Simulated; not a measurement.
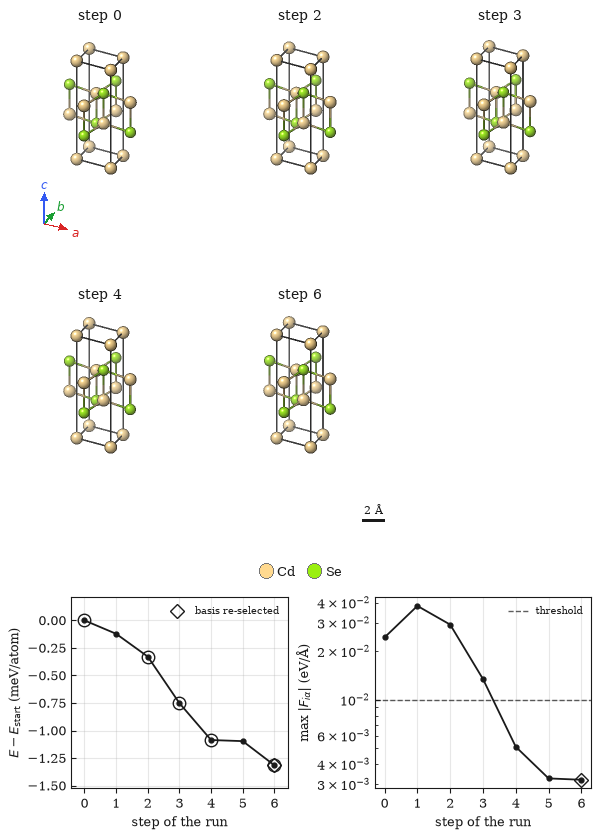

Frames of a relaxation of crystalline Cd3Se2 (built on the A-type sesquioxide_164 type), marked on the history of the run. A ball-and-stick model of the cell of the calculation, seen slightly off an axis.

Case: anti-A-type sesquioxide type (P-3m1, No. 164).

These are results of DFT PBE, scalar-relativistic, plane waves, PAW, not measurements.

Input file:
```yaml
crystal:
  lattice:
    - [4.4691995516, 0.0, 0.0]
    - [-2.2345997758, 3.8704403462, 0.0]
    - [0.0, 0.0, 9.4834022326]
  atoms:
    - { symbol: Cd, position: [0.0, 0.0, 0.0] }
    - { symbol: Cd, position: [0.3333333333, 0.6666666667, 0.6158831093] }
    - { symbol: Cd, position: [0.6666666667, 0.3333333333, 0.3841168907] }
    - { symbol: Se, position: [0.3333333333, 0.6666666667, 0.3110323471] }
    - { symbol: Se, position: [0.6666666667, 0.3333333333, 0.6889676529] }
basis:
  ecutwfc: 420
kpoints:
  mp_grid: { grid: [12, 12, 4] }
hamiltonian:
  xc: pbe
scf:
  occupations: { method: gaussian, width: 0.01 }
output:
  forces: true
  stress: true
  eigenvalues: true
relax:
  adjacent_minimum: "off"
  f_tol: 0.01
  max_steps: 80
  cell: { stress_tol: 0.05 }
```

Command:
```bash
dft run input.yaml --threads 1 --pin off --max-ram 2560MiB --backend cpu --events-out ev --progress --plain --runs-dir out
```

### Describe the path.

The largest moves relative to the cell, 0.077 Å, are those of Se4 and Se5. Se5 goes along −c. By element the largest moves are Se 0.077 Å, Cd 0.059 Å. Cell: a = b 4.469 → 4.454 Å (−0.3 %), c 9.483 → 9.970 Å (+5.1 %). Volume +4.4 %. Among the contacts that change: Cd2–Se4 2.891 → 2.903 Å. The space group stays P-3m1 (No. 164). After 5 accepted moves (6 points after the start) the energy has fallen by 1.3 meV per atom. Largest force component: 0.024 eV/Å at the start, 0.0032 eV/Å at the end. The pressure goes from 0.15 to 0.01 GPa. The SCF was repeated once at an unchanged geometry on a basis and grid sized afresh for the cell, which shifted the energy by 0.2 meV per atom at most. The run took 4.2 min on 1 thread of Arm Neoverse V2, with other jobs on the host, peak memory 0.7 GiB. Energy changes below include the shifts from bases selected anew. From step 0 to 2: volume +0.4 %, energy −0.3 meV per atom. From step 2 to 3: Se atoms move most (0.03 Å), volume +0.9 %, energy −0.4 meV per atom. From step 3 to 4: Se atoms move most (0.04 Å), volume +2.5 %, energy −0.3 meV per atom. From step 4 to 6: Se atoms move most (0.02 Å), volume +0.7 %, energy −0.2 meV per atom.
